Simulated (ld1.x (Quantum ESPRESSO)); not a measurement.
**Ca: generating and testing an ultrasoft potential**

Do these settings give a usable potential? It is generated, then checked for transferability, scattering, ghosts and hardness.

Method: ld1.x (Quantum ESPRESSO) 7.5, PBE, scalar-relativistic.

### Step 1. The atom and the settings

Typed settings, in words:

```
element                 : calcium (Ca, Z = 20)
type                    : ultrasoft
frozen core             : [Ne]
valence charge          : 10
reference configuration : 3s2 3p6 3d0 4s2 4p0
partial waves           : 3s (bound): rcut 1.95, rcutus 2.30 bohr; 4s (bound): rcut 1.95, rcutus 2.30 bohr; 3p (bound): rcut 2.05, rcutus 2.15 bohr; 4p (bound, empty): rcut 2.05, rcutus 2.15 bohr; 3d (bound, empty): rcut 2.20, rcutus 2.90 bohr; 3d channel at 2.05 Ry: rcut 2.20, rcutus 2.90 bohr
local potential         : all-electron potential smoothed inside 1.60 bohr (lloc = -1)
core correction         : a·sin(br)/r model core, default radius (core density twice the valence density)
augmentation charge     : PSQ, inside the norm-conserving radii
```

The nodes and maxima of the atom's own shells, from an earlier all-electron run, set the scale for the radii.

All-electron outer shells of the reference configuration (PBE, scalar-relativistic, ld1.x):

| shell | level (eV) | outermost node (bohr) | outermost maximum (bohr) |
| --- | --- | --- | --- |
| 2s | -414.37 | 0.10 | 0.30 |
| 2p | -334.74 | – | 0.25 |
| 3s | -47.09 | 0.45 | 0.99 |
| 3p | -28.01 | 0.42 | 1.04 |
| 4s | -3.77 | 1.43 | 3.42 |
| 3d | -1.95 | – | 1.27 |
| 4p | -1.40 | 1.63 | 4.39 |

### Step 2. The generation run

The input, Ca.in:

```
 &input
   title='Ca', zed=20., rel=1, dft='PBE', iswitch=3,
   config='[Ar] 3d0 4s2 4p0',
   nld=3, rlderiv=3.15, eminld=-5.0, emaxld=5.0, deld=0.02
 /
 &inputp
   pseudotype=3, tm=.true., lloc=-1, rcloc=1.60,
   nlcc=.true.,
   which_augfun='PSQ', rmatch_augfun_nc=.true.,
   file_pseudopw='Ca.UPF', file_wfcaegen='ae.wfc', file_wfcncgen='nc.wfc', file_beta='beta', file_chi='chi', file_wfcusgen='us.wfc'
 /
6
3S  1  0   2.00   0.00  1.95  2.30  0.0
4S  2  0   2.00   0.00  1.95  2.30  0.0
3P  2  1   6.00   0.00  2.05  2.15  0.0
4P  3  1   0.00   0.00  2.05  2.15  0.0
3D  3  2   0.00   0.00  2.20  2.90  0.0
3D  3  2   0.00   2.05  2.20  2.90  0.0
 &test
   configts(1)='3s2 3p6 3d0 4s2 4p0'
 /
```

Started as:

```sh
$ ld1.x < Ca.in > Ca.out
```

What the program wrote to Ca.out (without the banner and most projector matrices):

```text
     Program LD1 v.7.5
     --------------------------- All-electron run ----------------------------

     Ca
     scalar relativistic calculation

     atomic number is 20.00
     dft =PBE   lsd =0 sic =0 latt =0  beta=0.20 tr2=1.0E-14
     Exchange-correlation= PBE
                           (   1   4   3   4   0   0   0)
     mesh =1169 r(mesh) =  99.90979 a.u. xmin = -7.00 dx = 0.01250
     1 Ry =  13.60569312 eV, c = 137.03599908

     n l     nl                  e(Ry)          e(Ha)          e(eV)
     1 0     1S 1( 2.00)      -290.2763      -145.1381     -3949.4098
     2 0     2S 1( 2.00)       -30.4557       -15.2279      -414.3711
     2 1     2P 1( 6.00)       -24.6029       -12.3014      -334.7390
     3 0     3S 1( 2.00)        -3.4612        -1.7306       -47.0917
     3 1     3P 1( 6.00)        -2.0586        -1.0293       -28.0081
     3 2     3D 1( 0.00)        -0.1431        -0.0715        -1.9466
     4 0     4S 1( 2.00)        -0.2768        -0.1384        -3.7662
     4 1     4P 1( 0.00)        -0.1031        -0.0515        -1.4026

     final scf error:  2.2E-15 reached in  24 iterations

     Etot =   -1360.652303 Ry,    -680.326152 Ha,  -18512.617684 eV

     Ekin =    1369.896479 Ry,     684.948239 Ha,   18638.391102 eV
     Encl =   -3231.492647 Ry,   -1615.746324 Ha,  -43966.697284 eV
     Eh   =     572.906199 Ry,     286.453100 Ha,    7794.785934 eV
     Exc  =     -71.962334 Ry,     -35.981167 Ha,    -979.097437 eV

     normalization and overlap integrals

     s(1S/1S) =  1.000000  <r> =   0.0768  <r2> =    0.0079  r(max) =   0.0500
     s(2S/2S) =  1.000000  <r> =   0.3643  <r2> =    0.1572  r(max) =   0.2987
     s(2P/2P) =  1.000000  <r> =   0.3278  <r2> =    0.1330  r(max) =   0.2477
     s(3S/3S) =  1.000000  <r> =   1.1560  <r2> =    1.5427  r(max) =   0.9918
     s(3P/3P) =  1.000000  <r> =   1.2711  <r2> =    1.9075  r(max) =   1.0427
     s(3D/3D) =  1.000000  <r> =   2.3741  <r2> =    7.9611  r(max) =   1.2735
     s(4S/4S) =  1.000000  <r> =   4.0202  <r2> =   18.5504  r(max) =   3.4187
     s(4P/4P) =  1.000000  <r> =   5.4077  <r2> =   34.0718  r(max) =   4.3897

     ------------------------ End of All-electron run ------------------------

     --------------------- Generating US pseudopotential ---------------------

      Generating local potential from pseudized AE potential:
      Matching radius rcloc =   1.6000

      Local pseudo, rcloc= 1.615 Estimated cut-off energy=     9.46 Ry

      Computing core charge for nlcc:

       r > 0.61 : true rho core
       r < 0.61 : rho core = a sin(br)/r    a=  14.85  b=   4.40

      Integrated core pseudo-charge :   2.67
      Wfc-us  3S rcutus= 2.292  Estimated cut-off energy=    10.74 Ry
      Wfc-us  4S rcutus= 2.292  Estimated cut-off energy=    22.20 Ry
      Wfc-us  3P rcutus= 2.126  Estimated cut-off energy=    18.66 Ry
      Wfc-us  4P rcutus= 2.126  Estimated cut-off energy=    35.02 Ry
      Wfc-us  3D rcutus= 2.870  Estimated cut-off energy=    13.90 Ry
      Wfc-us  3D rcutus= 2.870  Estimated cut-off energy=    13.89 Ry

     Q pseudized with Bessel functions
     Expected ecutrho=      83.5901 due to l1=  2   l2=  2

     ------------------- End of pseudopotential generation -------------------

     [... the all-electron block is printed once more ...]


     Computing logarithmic derivative in   3.15200
     Computing logarithmic derivative in   3.15200
     Computing the partial wave expansion
     R is outside the sphere for l=    0 j= 0.00
     R is outside the sphere for l=    0 j= 0.00
     R is outside the sphere for l=    1 j= 0.00
     R is outside the sphere for l=    1 j= 0.00
     R is outside the sphere for l=    2 j= 0.00
     R is outside the sphere for l=    2 j= 0.00

     ---------------------- Testing the pseudopotential ----------------------

     Ca
     scalar relativistic calculation

     atomic number is 20.00   valence charge is 10.00
     dft =PBE   lsd =0 sic =0 latt =0  beta=0.20 tr2=1.0E-14
     mesh =1169 r(mesh) =  99.90979 xmin = -7.00 dx = 0.01250

     n l     nl             e AE (Ry)        e PS (Ry)    De AE-PS (Ry)
     1 0     3S   1( 2.00)       -3.46117       -3.46115       -0.00003
     2 1     3P   1( 6.00)       -2.05856       -2.05853       -0.00003
     3 2     3D   1( 0.00)       -0.14307       -0.14306       -0.00001
     2 0     4S   1( 2.00)       -0.27681       -0.27681       -0.00000
     3 1     4P   1( 0.00)       -0.10309       -0.10309       -0.00000

     eps = 1.2E-15  iter =  4

     Etot =   -1360.652303 Ry,    -680.326152 Ha,  -18512.617684 eV
     Etotps =   -81.200809 Ry,     -40.600405 Ha,   -1104.793293 eV

     Ekin =      18.222299 Ry,       9.111149 Ha,     247.927002 eV
     Encl =    -152.627463 Ry,     -76.313732 Ha,   -2076.602428 eV
     Ehrt =      58.207601 Ry,      29.103801 Ha,     791.954760 eV
     Ecxc =     -17.235046 Ry,      -8.617523 Ha,    -234.494748 eV
     (Ecc =      -5.671762 Ry,      -2.835881 Ha,     -77.168248 eV)
     Epseu=      12.231800 Ry,       6.115900 Ha,     166.422121 eV

     ---------------------- End of pseudopotential test ----------------------
```

Run time: 3.4 s. Hardware: 1 thread of Neoverse-N1, shared host. This counts the later configuration tests of the new file too.

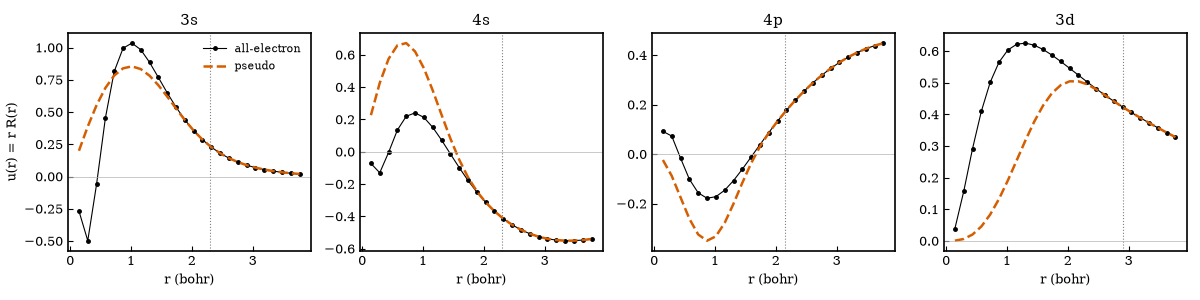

All-electron and pseudo partial waves (3s, 4s, 4p, 3d), with the matching radii dotted. The curves join 26 sampled radii, too few to resolve the innermost nodes.

### Step 3. Transferability test

The input, Ca.test.in:

```
 &input
   title='Ca', zed=20., rel=1, dft='PBE', iswitch=2,
   config='[Ar] 3d0 4s2 4p0'
 /
 &test
   file_pseudo='Ca.UPF', nconf=8,
   configts(1)='3s2 3p6 3d0 4s2 4p0',
   configts(2)='3s2 3p6 3d0 4s1 4p0',
   configts(3)='3s2 3p6 3d0 4s0 4p0',
   configts(4)='3s2 3p6 3d0 4s1.5 4p0',
   configts(5)='3s2 3p6 3d0 4s0 4p1',
   configts(6)='3s2 3p6 3d1 4s1 4p0',
   configts(7)='3s2 3p6 3d0.5 4s1.5 4p0',
   configts(8)='3s2 3p6 3d0 4s0 4p2'
 /
```

Started as:

```sh
$ ld1.x < Ca.test.in > Ca.test.out
```

Ca.test.out, the pseudopotential blocks:

```text
     ---------------------- Testing the pseudopotential ----------------------

     Ca
     scalar relativistic calculation

     atomic number is 20.00   valence charge is 10.00
     dft =PBE   lsd =0 sic =0 latt =0  beta=0.20 tr2=1.0E-14
     mesh =1169 r(mesh) =  99.90979 xmin = -7.00 dx = 0.01250

     n l     nl             e AE (Ry)        e PS (Ry)    De AE-PS (Ry)
     1 0     3S   1( 2.00)       -3.46117       -3.46115       -0.00003
     2 1     3P   1( 6.00)       -2.05856       -2.05853       -0.00003
     3 2     3D   1( 0.00)       -0.14307       -0.14306       -0.00001
     2 0     4S   1( 2.00)       -0.27681       -0.27681       -0.00000
     3 1     4P   1( 0.00)       -0.10309       -0.10309       -0.00000

     eps = 1.2E-15  iter =  4

     Etot =   -1360.652303 Ry,    -680.326152 Ha,  -18512.617684 eV
     Etotps =   -81.200809 Ry,     -40.600405 Ha,   -1104.793293 eV

     Ekin =      18.222299 Ry,       9.111149 Ha,     247.927002 eV
     Encl =    -152.627463 Ry,     -76.313732 Ha,   -2076.602428 eV
     Ehrt =      58.207601 Ry,      29.103801 Ha,     791.954760 eV
     Ecxc =     -17.235046 Ry,      -8.617523 Ha,    -234.494748 eV
     (Ecc =      -5.671762 Ry,      -2.835881 Ha,     -77.168248 eV)
     Epseu=      12.231800 Ry,       6.115900 Ha,     166.422121 eV

     ---------------------- End of pseudopotential test ----------------------

     ---------------------- Testing the pseudopotential ----------------------

     Ca
     [...]
     n l     nl             e AE (Ry)        e PS (Ry)    De AE-PS (Ry)
     1 0     3S   1( 2.00)       -3.96840       -3.97337        0.00497
     2 1     3P   1( 6.00)       -2.56374       -2.56763        0.00388
     3 2     3D   1( 0.00)       -0.61281       -0.61432        0.00152
     2 0     4S   1( 1.00)       -0.65894       -0.65949        0.00055
     3 1     4P   1( 0.00)       -0.43600       -0.43636        0.00037

     eps = 3.9E-15  iter =  9

     Etot =   -1360.188587 Ry,    -680.094293 Ha,  -18506.308498 eV
     Etotps =   -80.736891 Ry,     -40.368445 Ha,   -1098.481360 eV
     dEtot_ae =       0.463717 Ry
     dEtot_ps =       0.463919 Ry,   Delta E=      -0.000202 Ry

     [...]
     ---------------------- End of pseudopotential test ----------------------

     ---------------------- Testing the pseudopotential ----------------------

     Ca
     [...]
     n l     nl             e AE (Ry)        e PS (Ry)    De AE-PS (Ry)
     1 0     3S   1( 2.00)       -4.57425       -4.59186        0.01761  !
     2 1     3P   1( 6.00)       -3.16483       -3.17877        0.01394  !
     3 2     3D   1( 0.00)       -1.17112       -1.17841        0.00729  !
     2 0     4S   1( 0.00)       -1.06864       -1.07182        0.00318
     3 1     4P   1( 0.00)       -0.78384       -0.78980        0.00596  !

     eps = 6.0E-15  iter = 13

     Etot =   -1359.319767 Ry,    -679.659883 Ha,  -18494.487606 eV
     Etotps =   -79.866449 Ry,     -39.933225 Ha,   -1086.638397 eV
     dEtot_ae =       1.332536 Ry
     dEtot_ps =       1.334360 Ry,   Delta E=      -0.001824 Ry

     [...]
     ---------------------- End of pseudopotential test ----------------------

     ---------------------- Testing the pseudopotential ----------------------

     Ca
     [...]
     n l     nl             e AE (Ry)        e PS (Ry)    De AE-PS (Ry)
     1 0     3S   1( 2.00)       -3.70124       -3.70303        0.00179
     2 1     3P   1( 6.00)       -2.29785       -2.29923        0.00139
     3 2     3D   1( 0.00)       -0.36541       -0.36585        0.00044
     2 0     4S   1( 1.50)       -0.46168       -0.46182        0.00014
     3 1     4P   1( 0.00)       -0.26285       -0.26284       -0.00001

     eps = 3.9E-15  iter =  9

     Etot =   -1360.468290 Ry,    -680.234145 Ha,  -18510.114061 eV
     Etotps =   -81.016764 Ry,     -40.508382 Ha,   -1102.289226 eV
     dEtot_ae =       0.184013 Ry
     dEtot_ps =       0.184046 Ry,   Delta E=      -0.000033 Ry

     [...]
     ---------------------- End of pseudopotential test ----------------------

     ---------------------- Testing the pseudopotential ----------------------

     Ca
     [...]
     n l     nl             e AE (Ry)        e PS (Ry)    De AE-PS (Ry)
     1 0     3S   1( 2.00)       -4.06049       -4.06847        0.00798  !
     2 1     3P   1( 6.00)       -2.65401       -2.65876        0.00475
     3 2     3D   1( 0.00)       -0.68845       -0.68827       -0.00019
     2 0     4S   1( 0.00)       -0.70508       -0.70552        0.00044
     3 1     4P   1( 1.00)       -0.48015       -0.47950       -0.00065

     eps = 2.6E-15  iter = 12

     Etot =   -1359.964547 Ry,    -679.982274 Ha,  -18503.260289 eV
     Etotps =   -80.512202 Ry,     -40.256101 Ha,   -1095.424318 eV
     dEtot_ae =       0.687756 Ry
     dEtot_ps =       0.688607 Ry,   Delta E=      -0.000851 Ry

     [...]
     ---------------------- End of pseudopotential test ----------------------

     ---------------------- Testing the pseudopotential ----------------------

     Ca
     [...]
     n l     nl             e AE (Ry)        e PS (Ry)    De AE-PS (Ry)
     1 0     3S   1( 2.00)       -3.29334       -3.28951       -0.00384
     2 1     3P   1( 6.00)       -1.90181       -1.89713       -0.00468
     3 2     3D   1( 1.00)       -0.05606       -0.05579       -0.00027
     2 0     4S   1( 1.00)       -0.24372       -0.24443        0.00071
     3 1     4P   1( 0.00)       -0.09061       -0.09126        0.00065

     eps = 8.5E-15  iter = 13

     Etot =   -1360.484559 Ry,    -680.242280 Ha,  -18510.335414 eV
     Etotps =   -81.032187 Ry,     -40.516093 Ha,   -1102.499068 eV
     dEtot_ae =       0.167744 Ry
     dEtot_ps =       0.168622 Ry,   Delta E=      -0.000879 Ry

     [...]
     ---------------------- End of pseudopotential test ----------------------

     ---------------------- Testing the pseudopotential ----------------------

     Ca
     [...]
     n l     nl             e AE (Ry)        e PS (Ry)    De AE-PS (Ry)
     1 0     3S   1( 2.00)       -3.35137       -3.34774       -0.00363
     2 1     3P   1( 6.00)       -1.95556       -1.95165       -0.00392
     3 2     3D   1( 0.50)       -0.08124       -0.08046       -0.00078
     2 0     4S   1( 1.50)       -0.25267       -0.25282        0.00016
     3 1     4P   1( 0.00)       -0.09176       -0.09198        0.00022

     eps = 9.2E-15  iter = 14

     Etot =   -1360.574926 Ry,    -680.287463 Ha,  -18511.564910 eV
     Etotps =   -81.123076 Ry,     -40.561538 Ha,   -1103.735679 eV
     dEtot_ae =       0.077378 Ry
     dEtot_ps =       0.077733 Ry,   Delta E=      -0.000356 Ry

     [...]
     ---------------------- End of pseudopotential test ----------------------

     ---------------------- Testing the pseudopotential ----------------------

     Ca
     [...]
     n l     nl             e AE (Ry)        e PS (Ry)    De AE-PS (Ry)
     1 0     3S   1( 2.00)       -3.65362       -3.66344        0.00983  !
     2 1     3P   1( 6.00)       -2.24807       -2.25450        0.00643  !
     3 2     3D   1( 0.00)       -0.29651       -0.29746        0.00095
     2 0     4S   1( 0.00)       -0.36535       -0.36641        0.00105
     3 1     4P   1( 2.00)       -0.17559       -0.17516       -0.00043

     eps = 9.5E-15  iter = 17

     Etot =   -1360.288389 Ry,    -680.144195 Ha,  -18507.666380 eV
     Etotps =   -80.835435 Ry,     -40.417718 Ha,   -1099.822124 eV
     dEtot_ae =       0.363914 Ry
     dEtot_ps =       0.365374 Ry,   Delta E=      -0.001460 Ry

     [...]
     ---------------------- End of pseudopotential test ----------------------
```

The tests as a table, with energies relative to 3s2 3p6 3d0 4s2 4p0. The frozen-core shift comes from a second all-electron run, not shown, with the core orbitals held at their reference shape; it is that run's ΔE less the relaxed one.

| valence configuration | charge | ΔE all-electron (eV) | error AE − PS (meV) | frozen-core shift (meV) |
| --- | --- | --- | --- | --- |
| 3s2 3p6 3d0 4s1 4p0 | +1 | 6.309 | -2.7 | +0.1 |
| 3s2 3p6 3d0 4s0 4p0 | +2 | 18.130 | -25 | +0.3 |
| 3s2 3p6 3d0 4s1.5 4p0 | +0.5 | 2.504 | -0.4 | 0.0 |
| 3s2 3p6 3d0 4s0 4p1 | +1 | 9.357 | -12 | +0.1 |
| 3s2 3p6 3d1 4s1 4p0 | 0 | 2.282 | -12 | +1.6 |
| 3s2 3p6 3d0.5 4s1.5 4p0 | 0 | 1.053 | -4.8 | +0.9 |
| 3s2 3p6 3d0 4s0 4p2 | 0 | 4.951 | -20 | 0.0 |

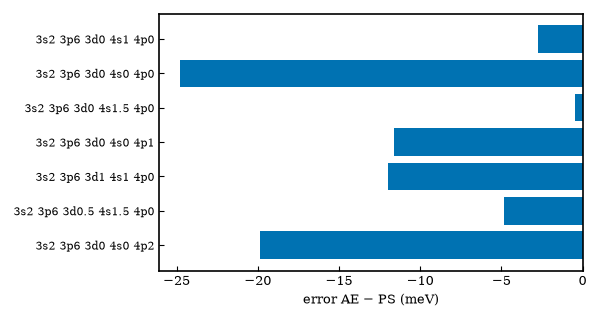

Error of the potential in each test configuration.

### Step 4. Does it scatter like the atom?

Taken from the files of the generation run. The phase is arctan(r·u′/u) with u = r·R, unwrapped, with energies in Ry. A pole is an energy at which the radial function vanishes at the test radius. The pseudo phase is shifted by a multiple of π to meet the all-electron one at the reference energy. Levels narrower than the energy grid can be missing from the poles. Left out: s, p, where the overlap operator is not positive , so their phases aren't trusted. The last column is the largest difference on the grid between −1 and +1 Ry.

```tsv
channel	radius (bohr)	reference (Ry)	poles AE	poles PS	window around the reference with phases within 0.05 rad (Ry)	largest difference near zero (rad)
d	3.15	-0.14	0.11, 3.31	0.11, 3.31	the whole range	0.001
```

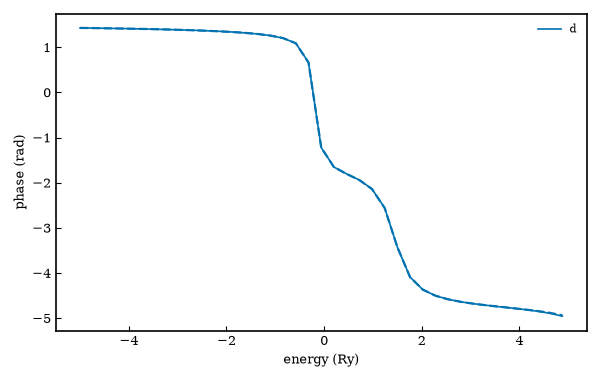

Phases by channel: all-electron solid, pseudo dashed.

### Step 5. Plane-wave convergence, by spherical Bessel functions

This step uses the generator's waves and projectors in a separate script. Basis: spherical Bessel functions vanishing at 20 bohr, q² up to the cutoff; potential fixed at the reference.

No cutoffs are read. The overlap operator is not positive in s, p (lowest eigenvalue -4.188), so the test is not defined there. The ghost test is not conclusive.

### Step 6. Outcome

| quantity | value |
| --- | --- |
| cutoffs | not determined |
| bound ghosts | not determined |
| largest test error (AE − PS) | -25 meV, for 3s2 3p6 3d0 4s0 4p0 |
| largest phase difference near zero energy, channels read | 0.001 rad |
| lowest eigenvalue of the overlap (Bessel basis) | -4.188 (p) |
| density cutoff estimated by the generator | 84 Ry |

The overlap operator is not positive definite in s, p, so a plane-wave run would break down once the basis is large enough. The worst unpolarised test, 3s2 3p6 3d0 4s0 4p0, is off by 25 meV on 18.1 eV; by total energies transferability rates as good. Freezing the core alone would shift it much less, so the error comes from the pseudisation. No cutoffs are read. Ghosts could not be judged. Near zero energy the phases of the channels with partial waves that could be evaluated agree within 0.001 rad. All of this concerns the isolated atom, not yet a solid.
